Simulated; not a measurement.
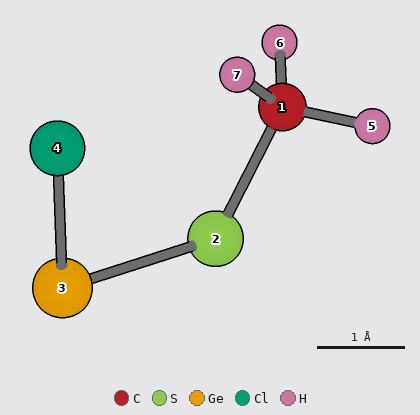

Fig. 1: The structure as given in the input (ball-and-stick view, seen at a tilt; atoms are numbered from 1 in the order of the input). Sticks mark near contacts.

**CH3ClGeS: single-point calculation**

The run: single-point calculation of CH3ClGeS. Method and program: revPBE/def2-SVP, RKS.

The geometry comes from this level: PBE0-D4/def2-TZVP.

The input
```yaml
crystal:
  periodic: [false, false, false]
  atoms:
    - symbol: C
      position_ang: [-0.339000, 0.711200, -0.543400]
    - symbol: S
      position_ang: [0.724500, -0.654600, -1.064400]
    - symbol: Ge
      position_ang: [1.201700, -2.013500, 0.623400]
    - symbol: Cl
      position_ang: [0.121300, -1.067800, 2.295100]
    - symbol: H
      position_ang: [0.172300, 1.646800, -0.767100]
    - symbol: H
      position_ang: [-1.267200, 0.659600, -1.111400]
    - symbol: H
      position_ang: [-0.552400, 0.650100, 0.522400]
basis:
  gaussian:
    orbitals: def2-SVP
hamiltonian:
  xc: {name: revPBE}
accuracy: high
output:
  orbitals: {seedname: orbitals}
```

Hardware: 1 thread of Arm Neoverse V1, 24 GiB of memory available, shared host.

Launched with:
```bash
dft run job.yaml --threads 1 --pin off --max-ram 2610MiB --events-out events.jsonl --progress --plain --runs-dir runs
```

What the program printed
```
Functional definition: revPBE
  name "revPBE"
  parameter kappa = 1.245
  parameter beta = 0.06672455060314922
  exchange = pbe_x(kappa = kappa, mu = beta*pi^2/3)
  correlation = pbe_c(beta = beta)
1997 factors; integrals over basis functions are off by at most 8.7e-9 eV
mean field evaluation 1: about -80934.4285 eV, gradient 4.8e1 eV
mean field evaluation 2: about -80913.3758 eV, gradient 9.2e1 eV
mean field evaluation 4: about -80939.6634 eV, gradient 1.0e1 eV
mean field evaluation 8: about -80939.9732 eV, gradient 3.3e-1 eV
mean field evaluation 16: about -80939.9735 eV, gradient 1.2e-5 eV
mean field -80939.97347814 eV, -2974.4891622372 hartree, gradient 4.0e-8 eV, S^2 0.000000; 0 other end points of the search recorded, 0 dependent functions left out
reference -80939.97348161 eV, -2974.4891623647 hartree; 37, 37 occupied and 60, 60 virtual orbitals, 1997 factors
Total energy: -80939.97348161 eV, -2974.4891623647 hartree
```

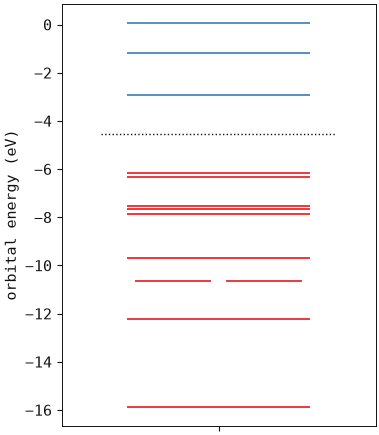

Fig. 2: Orbital energies near the frontier; the dotted line parts filled from empty levels, and levels within 0.02 eV of each other stand side by side. Highest filled −6.17 eV, lowest empty −2.94 eV, 3.23 eV apart.

Results in brief

- outcome: converged
- total energy: −2974.489162 hartree
- basis functions: 97
- SCF solution under orbital rotations: stable
- HOMO: −6.17 eV
- LUMO: −2.94 eV
- wall time: 7.5 s
- peak memory: 0.24 GiB
